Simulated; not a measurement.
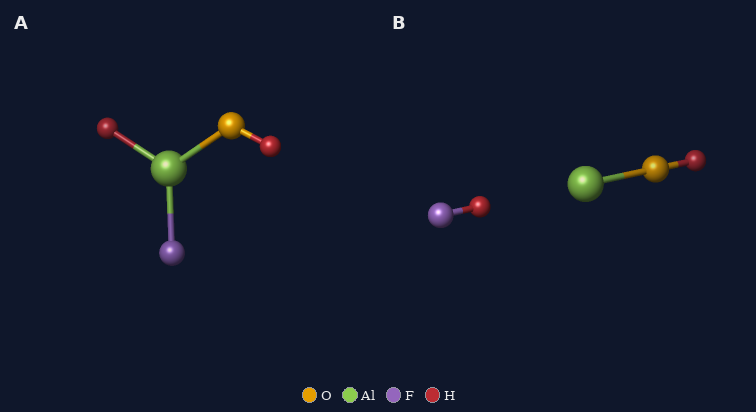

2 stationary structures of one formula. Geometries: PBE0-D4/def2-TZVP. Electronic energies: PBE-D4/def2-TZVPP, without zero-point energy. No frequency run is at hand to confirm each as a minimum.

Which is lowest in energy, and by how much?

A is lowest (Cs); B lies 213.3 kJ/mol above it (C∞v).

Give E(B) − E(A) in kJ/mol at these levels too: RHF-CCSD(T) (frozen core)/def2-TZVPP; PBE0-D4/def2-TZVPP; PBE-D4/def2-TZVPP; ωB97M-V/def2-TZVPP; r2SCAN-D4/def2-TZVPP; PBE0-D4/def2-TZVP; B3LYP-D4/def2-TZVPP.

```tsv
level	E(B) − E(A) (kJ/mol)
RHF-CCSD(T) (frozen core)/def2-TZVPP	+235.0
PBE0-D4/def2-TZVPP	+224.2
PBE-D4/def2-TZVPP	+213.3
ωB97M-V/def2-TZVPP	+227.3
r2SCAN-D4/def2-TZVPP	+249.5
PBE0-D4/def2-TZVP	+228.6
B3LYP-D4/def2-TZVPP	+226.8
```

Time and hardware: 14 timed runs behind this (inputs of 5 atoms) needed 0.95 to 43 s of wall time each (median 2.3 s), on 2 threads of Arm Neoverse V1. The hosts were shared with other jobs. The program was a development build.
